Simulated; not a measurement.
# Changed inputs in constrained RPA: Cs2TaF6 (started from the K2PtCl6 type) (Fm-3m)

Wanted: the sensitivity and cost of U and J for Cs2TaF6 (started from the K2PtCl6 type) (Fm-3m).

Main program and level: unnamed code; constrained RPA on PBE, plane waves, PAW.

The structure was built from a prototype and need not be the compound's stable phase.

### Step 1. Starting point

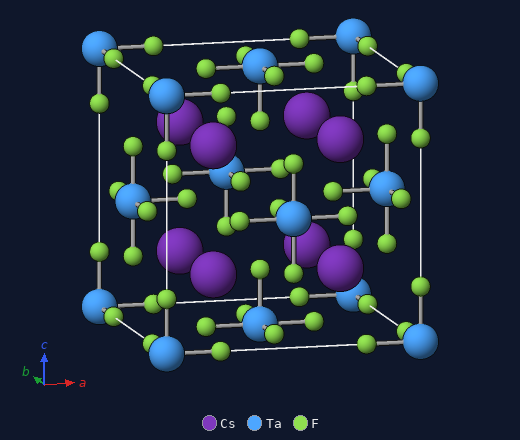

The cell as given, slightly off an axis (caesium purple, tantalum blue, fluorine green). This picture shows the conventional cell, with its axes. Some periodic images of atoms are drawn too.

The structure was relaxed with PBE. The structure type comes from a generator and need not be one that this composition takes. The structure was generated from a model, not taken from a measurement. The runs that relaxed it are not among those shown. The program's search for lower electronic states was switched off, so nothing shows that the state found is the lowest. Spin-orbit coupling is left out unless a step names it. The default PAW set here is soft_2. Its files were made with PBE.

### Step 2. Base: Ta t2g, bands v1 to c2, 2×2×2 mesh, medium accuracy

Constrained RPA screens the interaction with every transition except those inside the target bands, which a later many-body model would treat itself.

input.yaml

```yaml
crystal:
  lattice:
    - [4.70040353, 4.70040353, 0.0]
    - [4.70040353, 0.0, -4.70040353]
    - [0.0, 4.70040353, -4.70040353]
  atoms:
    - { symbol: Cs, position: [0.25, 0.25, 0.25] }
    - { symbol: Cs, position: [0.75, 0.75, 0.75] }
    - { symbol: Ta, position: [0.0, 0.0, 0.0] }
    - { symbol: F, position: [0.2126611682, 0.2126611682, 0.7873388318] }
    - { symbol: F, position: [0.7873388318, 0.7873388318, 0.2126611682] }
    - { symbol: F, position: [0.2126611682, 0.7873388318, 0.2126611682] }
    - { symbol: F, position: [0.7873388318, 0.2126611682, 0.7873388318] }
    - { symbol: F, position: [0.7873388318, 0.2126611682, 0.2126611682] }
    - { symbol: F, position: [0.2126611682, 0.7873388318, 0.7873388318] }
kpoints:
  mp_grid: { grid: [4, 4, 4] }
hamiltonian:
  xc: pbe
scf:
  occupations: { method: gaussian, width: 0.08 }
  n_extra_bands: 19
  max_iter: 150
  lower_state_search: "off"
output:
  crpa:
    kmesh: [2, 2, 2]
    target_bands: [v1, c2]
    projections: [{ species: Ta, l: d, shell: 5, orbitals: [dxz, dyz, dxy] }]
  local_orbitals:
    kmesh: [4, 4, 4]
    orbitals: [{ species: Ta, l: d, shell: 5, orbitals: [dxz, dyz, dxy] }]
    window: { bands: [v1, c2] }
    seedname: lo
```

Launch:

```
$ dft run input.yaml --threads 4 --pin off --max-ram 14745MiB --backend cpu --events-out ev --progress --plain --runs-dir out
```

Numbers of over 12 decimals in the logs are rounded to 6 here.

What it wrote:

```text
scf.n_extra_bands = 19 over 37 filled bands (N_el = 73.0): the run solves 56 bands
Engine: dft, aarch64-unknown-linux-gnu
Pseudopotentials: kind: paw
Pseudopotential: Cs, paw, valence charge 9, recommended cutoff 420 eV (normal), Cs.paw
Pseudopotential: Ta, paw, valence charge 13, recommended cutoff 420 eV (normal), Ta.paw
Pseudopotential: F, paw, valence charge 7, recommended cutoff 420 eV (normal), F.paw
Functional definition: PBE
  parameter kappa = 0.804
  parameter beta = 0.066725
  exchange = pbe_x(kappa = kappa, mu = beta*pi^2/3)
  correlation = pbe_c(beta = beta)
Crystal: 9 atoms, lattice volume = 207.699 Å³
Basis set: ecut = 420 eV, 4015 PW (Γ)
Bands: 56, of which v1, the nominal top of the filled ones, is band 37 counted from 1 (36 counted from 0)
Symmetry: 48 space group operations
Space group: Fm-3m (ITA 225), of the structure as read, at distance tolerance 5.9e-5 Å
k-points: 8 of 64
Non-local potential: Cs, projectors of the file, l = 0: 3, l = 1: 2, l = 2: 2, l = 3: 2
Non-local potential: Ta, projectors of the file, l = 0: 3, l = 1: 2, l = 2: 2, l = 3: 1
Non-local potential: F, projectors of the file, l = 0: 2, l = 1: 2, l = 2: 1
PAW form: soft (Blöchl's): semilocal exchange-correlation on the pseudo side does not see the compensation charge
PAW one-centre angular grid: Cs, 194 points (default); XC on 64 Gauss nodes
PAW one-centre angular grid: Ta, 590 points (default); XC on 64 Gauss nodes
PAW one-centre angular grid: F, 110 points (default); XC on 64 Gauss nodes
Initial density: superposition of atomic densities (neutral atoms: chi_scale 0, normalization atom), corrected by the library's trained network
Initial wavefunctions: pseudopotential atomic-orbital guess
Functional: x = pbe(κ = 0.804, μ = 0.219515), c = pbe(β = 0.066725)
SCF iter   1: F=—  HF=-26134.016034 eV  |F-HF|=—  |Δ(HF+E_count)|=         —  Δρ=2.77e-3  dr2=2.65e-2  ethr=1.77e-3  ⟨swp⟩=6.4  Hψ=2113  notcnv=0  defer=32
preconditioner: auto → LDOS  [insulator: Δε(μ)=6.763 eV  Ē_g=16.393 eV  σ=0.080 eV  W_gap=0.56  n_scr=50 (ndim 8)  ℏωp=20.8 eV  f_vac=0.197  D(μ)=24.41/eV (n_scr^D=330)  ε∞_Penn≈2.6  β→1.0]
SCF iter   2: F=—  HF=-26134.012991 eV  |F-HF|=—  |Δ(HF+E_count)|=   3.04e-3  Δρ=2.10e-3  dr2=1.56e-2  ethr=3.63e-5  ⟨swp⟩=2.9  Hψ=859  notcnv=0  defer=60
SCF iter   3: F=—  HF=-26134.012623 eV  |F-HF|=—  |Δ(HF+E_count)|=   3.67e-4  Δρ=1.72e-3  dr2=1.22e-2  ethr=2.14e-5  ⟨swp⟩=1.2  Hψ=358  notcnv=0  defer=60
SCF iter   4: F=—  HF=-26134.011407 eV  |F-HF|=—  |Δ(HF+E_count)|=   1.22e-3  Δρ=1.68e-3  dr2=8.95e-3  ethr=1.68e-5  ⟨swp⟩=1.0  Hψ=356  notcnv=0  defer=60
SCF iter   5: F=—  HF=-26134.009285 eV  |F-HF|=—  |Δ(HF+E_count)|=   2.12e-3  Δρ=7.06e-4  dr2=1.07e-3  ethr=1.23e-5  ⟨swp⟩=2.0  Hψ=519  notcnv=0  defer=60
SCF iter   6: F=—  HF=-26134.009134 eV  |F-HF|=—  |Δ(HF+E_count)|=   1.51e-4  Δρ=8.43e-5  dr2=1.62e-5  ethr=1.47e-6  ⟨swp⟩=2.0  Hψ=519  notcnv=0  defer=60
SCF iter   7: F=—  HF=-26134.009135 eV  |F-HF|=—  |Δ(HF+E_count)|=   5.06e-7  Δρ=2.29e-5  dr2=7.94e-7  ethr=2.22e-8  ⟨swp⟩=2.2  Hψ=682  notcnv=0  defer=61
SCF iter   8: F=-26134.009136 eV  HF=-26134.009136 eV  |F-HF|=7.89e-9  |Δ(HF+E_count)|=   8.83e-7  Δρ=3.58e-6  dr2=2.00e-8  ethr=1.37e-10  ⟨swp⟩=10.1  Hψ=2038  notcnv=0
SCF 1 converged in 8 iterations: F = -26134.009136 eV  dr2 = 2.00e-8
[...]
NSCF: frozen V_eff on 11 k-points
NSCF: frozen V_eff on 3 k-points
[...]
cRPA screening: q 1/8
cRPA screening: q 2/8
cRPA screening: q 6/8 (q-point 4)
SCF converged after 8 iterations
Free energy (F): -26134.009136 eV
Harris-Foulkes:  -26134.009136 eV  (|F-HF|=7.89e-9)
Internal energy: -26133.931547 eV  (E = F + TS)
E sigma→0 (E₀):  -26133.970342 eV
Entropy (-TS):   -0.077588 eV (-8.621 meV/atom)
Fermi energy:    7.091410 eV
--- Per-component energies (eV) ---
  E_band       = -673.182750
  E_kinetic    = 1887.069089
  E_local      = -6966.675585  (includes V_loc(G=0)·N_el)
  E_nonlocal   = 513.712671
  E_hartree    = 2755.836684
  E_xc         = -1045.642610
  E_vxc        = -1069.888152  (∫ρ·V_xc dr)
  E_paw        = -19732.044595  (= ΣΔE_a)
  E_vpaw       = -549.083134  (= ΣTr[D̂ρ^β])
  E_aug_tail   = 0.012383  (compensation charges beyond the density's cutoff)
  E_ewald      = -3546.199585
  E_smearing   = -0.077588  (= −TS)
  E_closure    = -0.000000  (closes the sum)
  Σ components = -26134.009136   (vs F -26134.009136, Δ=0.00e0)
--- Band table (eV; the first three rows and the last of 8) ---
  k-point 0: bands = [... 33 lower, 0.2264, 0.2264, 0.2264, 7.0981, 7.0981, 7.0981, 7.3963, 8.9725, ... 15 higher]
  k-point 1: bands = [... 33 lower, 0.2058, 0.2066, 0.2066, 7.1212, 7.1212, 7.1278, 7.9702, 9.3268, ... 15 higher]
  k-point 2: bands = [... 33 lower, 0.1818, 0.1818, 0.1832, 7.1410, 7.1410, 7.1606, 9.1034, 9.2076, ... 15 higher]
  k-point 7: bands = [... 33 lower, 0.1375, 0.1853, 0.1853, 7.1548, 7.1548, 7.2052, 9.2713, 9.5881, ... 15 higher]
--- cRPA (band scheme, projected local orbitals): target bands 37..39 (1-based), 3 Wannier function(s), 2×2×2 mesh, 78 bands' worth read of 83 solved, ecut_chi 136.0 eV, v(q+G=0) probe_charge, pair densities all_electron ---
  χ-basis size per q: N_G = 725..754
  window electrons = 1.0000, filled by tetrahedron_uncorrected; constrained ε̄⁻¹(q = 0, 0) head = 0.493671; min gauge Gram eig = 0.7643
  Kanamori averages over each shell's own Wannier functions (sites counted from 0, functions from 1):
    Site 2, 5D, 3 of 5 d orbitals (Wannier functions 1, 2, 3; wannier90's mr 2, 3, 5):
      screened: U = 5.7298 eV, U' = 5.0139 eV, J = 0.3377 eV
      screened, to within: U = 1.9e-2 eV, U' = 1.9e-2 eV, J = 5.2e-4 eV
      bare: V = 11.8120 eV, V' = 10.8461 eV, J = 0.4563 eV
  Hermiticity witness max|P − P†| over intra, direct and exchange elements: 7.11e-15 eV (screened), 5.57e-27 eV (bare)
  Reality witness max|Im| over intra, direct and exchange elements: 2.89e-19 eV (screened), 5.35e-19 eV (bare)
```

Run time: 22 s. Hardware: 4 threads of Arm Neoverse V2, shared host; peak memory 0.96 GiB; 84 s of CPU time.

In the SCF lines HF is the Harris–Foulkes energy and dr2 the Hartree energy of the density residual, in eV; the loop may stop once dr2 is under the threshold and the program's other checks hold. Hψ counts applications of the Hamiltonian.

This step gave:

* U: 5.730 eV
* U prime (inter-orbital): 5.014 eV
* J: 0.3377 eV
* bare V: 11.81 eV
* bare J: 0.4563 eV
* stated bound on U: 0.01805 eV
* U over bare V: 0.4851
* electrons in the window: 1.000
* head of the constrained inverse dielectric matrix: 0.4937
* least eigenvalue of the projection's overlap: 0.7643
* target functions: 3
* bands in the sums: 78
* r.m.s. miss of the model bands: 3.77e-5 eV
* width of the target bands: 0.1071 eV
* weight of the projected orbitals in the window: 0.7802

On the Ta t2g shell, screening brings the on-site interaction from 11.8 eV down to U = 5.73 eV.

### Step 3. Changed: 4×4×4 mesh

Edit input.yaml of step 2 so:

```diff
@@ -26,9 +26,4 @@
   crpa:
-    kmesh: [2, 2, 2]
+    kmesh: [4, 4, 4]
     target_bands: [v1, c2]
     projections: [{ species: Ta, l: d, shell: 5, orbitals: [dxz, dyz, dxy] }]
-  local_orbitals:
-    kmesh: [4, 4, 4]
-    orbitals: [{ species: Ta, l: d, shell: 5, orbitals: [dxz, dyz, dxy] }]
-    window: { bands: [v1, c2] }
-    seedname: lo
```

What it wrote:

```text
[...]
Crystal: 9 atoms, lattice volume = 207.699 Å³
Basis set: ecut = 420 eV, 4015 PW (Γ)
Bands: 56, of which v1, the nominal top of the filled ones, is band 37 counted from 1 (36 counted from 0)
Symmetry: 48 space group operations
[...]
k-points: 8 of 64
[...]
SCF iter   1: F=—  HF=-26134.016034 eV  |F-HF|=—  |Δ(HF+E_count)|=         —  Δρ=2.77e-3  dr2=2.65e-2  ethr=1.77e-3  ⟨swp⟩=6.4  Hψ=2113  notcnv=0  defer=32
[...]
SCF iter   8: F=-26134.009136 eV  HF=-26134.009136 eV  |F-HF|=7.89e-9  |Δ(HF+E_count)|=   8.83e-7  Δρ=3.58e-6  dr2=2.00e-8  ethr=1.37e-10  ⟨swp⟩=10.1  Hψ=2038  notcnv=0
SCF 1 converged in 8 iterations: F = -26134.009136 eV  dr2 = 2.00e-8
[...]
NSCF: frozen V_eff on 8 k-points
[...]
cRPA screening: q 1/64
cRPA screening: q 2/64
cRPA screening: q 10/64 (q-point 3)
cRPA screening: q 14/64 (q-point 6)
cRPA screening: q 20/64 (q-point 7)
cRPA screening: q 44/64 (q-point 8)
cRPA screening: q 56/64 (q-point 11)
cRPA screening: q 59/64 (q-point 28)
SCF converged after 8 iterations
Free energy (F): -26134.009136 eV
[...]
Internal energy: -26133.931547 eV  (E = F + TS)
E sigma→0 (E₀):  -26133.970342 eV
Entropy (-TS):   -0.077588 eV (-8.621 meV/atom)
Fermi energy:    7.091410 eV
[...]
--- Band table (eV; the first three rows and the last of 8) ---
  k-point 0: bands = [... 33 lower, 0.2264, 0.2264, 0.2264, 7.0981, 7.0981, 7.0981, 7.3963, 8.9725, ... 15 higher]
  k-point 1: bands = [... 33 lower, 0.2058, 0.2066, 0.2066, 7.1212, 7.1212, 7.1278, 7.9702, 9.3268, ... 15 higher]
  k-point 2: bands = [... 33 lower, 0.1818, 0.1818, 0.1832, 7.1410, 7.1410, 7.1606, 9.1034, 9.2076, ... 15 higher]
  k-point 7: bands = [... 33 lower, 0.1375, 0.1853, 0.1853, 7.1548, 7.1548, 7.2052, 9.2713, 9.5881, ... 15 higher]
[...]
χ-basis size per q: N_G = 725..754
[...]
Site 2, 5D, 3 of 5 d orbitals (Wannier functions 1, 2, 3; wannier90's mr 2, 3, 5):
      screened: U = 5.6943 eV, U' = 4.9782 eV, J = 0.3386 eV
      screened, to within: U = 6.2e-3 eV, U' = 6.2e-3 eV, J = 4.6e-4 eV
      bare: V = 11.7539 eV, V' = 10.7873 eV, J = 0.4565 eV
[...]
```

Elapsed: 5.3 min, on 4 threads; peak memory 1.3 GiB.

Numbers from this step:

```
U                                                 : 5.694 eV
U prime (inter-orbital)                           : 4.978 eV
J                                                 : 0.3386 eV
bare V                                            : 11.75 eV
bare J                                            : 0.4565 eV
stated bound on U                                 : 0.006125 eV
U over bare V                                     : 0.4845
electrons in the window                           : 1.000
head of the constrained inverse dielectric matrix : 0.4932
least eigenvalue of the projection's overlap      : 0.7643
target functions                                  : 3
bands in the sums                                 : 78
width of the target bands                         : 0.1071 eV
weight of the projected orbitals in the window    : 0.7802
```

On the Ta t2g shell, screening brings the on-site interaction from 11.8 eV down to U = 5.69 eV.

### Step 4. Changed: smooth pair densities

Edit input.yaml of step 3 so:

```diff
@@ -26,4 +26,5 @@
   crpa:
-    kmesh: [4, 4, 4]
+    kmesh: [2, 2, 2]
     target_bands: [v1, c2]
     projections: [{ species: Ta, l: d, shell: 5, orbitals: [dxz, dyz, dxy] }]
+    pair_densities: pseudo
```

What it wrote:

```text
[...]
Crystal: 9 atoms, lattice volume = 207.699 Å³
Basis set: ecut = 420 eV, 4015 PW (Γ)
Bands: 56, of which v1, the nominal top of the filled ones, is band 37 counted from 1 (36 counted from 0)
Symmetry: 48 space group operations
[...]
k-points: 8 of 64
[...]
χ-basis size per q: N_G = 725..754
[...]
Site 2, 5D, 3 of 5 d orbitals (Wannier functions 1, 2, 3; wannier90's mr 2, 3, 5):
      screened: U = 5.7599 eV, U' = 5.0199 eV, J = 0.3492 eV
      screened, to within: U = 1.5e-3 eV, U' = 1.5e-3 eV, J = 9.1e-5 eV
      screened, sum over states alone: U = 6.2919 eV, U' = 5.4505 eV, J = 0.3926 eV
      bare: V = 11.8120 eV, V' = 10.8461 eV, J = 0.4563 eV
[...]
[key lines of the parts left out:]
SCF converged after 8 iterations
Free energy (F): -26134.009136 eV
Fermi energy:    7.091410 eV
```

The job ended after 23 s (4 threads; peak memory 0.79 GiB; 86 s of CPU time).

Numbers from this step:

```yaml
u: 5.760 eV
u_prime_inter_orbital: 5.020 eV
j: 0.3492 eV
bare_v: 11.81 eV
bare_j: 0.4563 eV
stated_bound_on_u: 0.001411 eV
u_over_bare_v: 0.4876
electrons_in_the_window: 1.000
head_of_the_constrained_inverse_dielectric_matrix: 0.4946
least_eigenvalue_of_the_projection_s_overlap: 0.7643
target_functions: 3
bands_in_the_sums: 78
width_of_the_target_bands: 0.1071 eV
weight_of_the_projected_orbitals_in_the_window: 0.7802
```

On the Ta t2g shell, screening brings the on-site interaction from 11.8 eV down to U = 5.76 eV.

### Step 5. Changed: sums over states on smooth products

Edit input.yaml of step 4 so:

```diff
@@ -29,2 +29,5 @@
     projections: [{ species: Ta, l: d, shell: 5, orbitals: [dxz, dyz, dxy] }]
+    accuracy: sum_over_states
     pair_densities: pseudo
+    n_empty_bands: 74
+    ecut_chi: 136
```

What it wrote:

```text
[...]
Crystal: 9 atoms, lattice volume = 207.699 Å³
Basis set: ecut = 420 eV, 4015 PW (Γ)
Bands: 56, of which v1, the nominal top of the filled ones, is band 37 counted from 1 (36 counted from 0)
Symmetry: 48 space group operations
[...]
k-points: 8 of 64
[...]
χ-basis size per q: N_G = 725..754
[...]
U and J over all bands: no bound (output.crpa.accuracy: sum_over_states); those below are of the sums over the bands read on the sphere of ecut_chi alone
[...]
Site 2, 5D, 3 of 5 d orbitals (Wannier functions 1, 2, 3; wannier90's mr 2, 3, 5):
      screened: U = 6.0074 eV, U' = 5.1808 eV, J = 0.3869 eV
      bare: V = 11.8120 eV, V' = 10.8461 eV, J = 0.4563 eV
[...]
[key lines of the parts left out:]
SCF converged after 8 iterations
Free energy (F): -26134.009136 eV
Fermi energy:    7.091410 eV
```

It took 4.9 s on 4 threads; peak memory 0.62 GiB; 18 s of CPU time.

This variant gives U = 6.01 eV against 5.73 eV. It is a finite sum over empty states with no bound on its error and stays out of the table below.

[end of part 1 of 2]

[Paths, hosts, dates, memory and timing lines, banners, echoed tables and standing remarks are left out of the program output.]

[Logs are printed without paths, hosts, clocks, repeated set-up lines and the standing remarks that a program may print on its own settings, such as how far it seeks lower states.]

[Runs of the session that timed out or met a known fault of the program may be left out.]

[Hosts, paths, dates, database ids (printed as entryN), source tags and the programs' standing remarks are cut or masked in the printed files.]
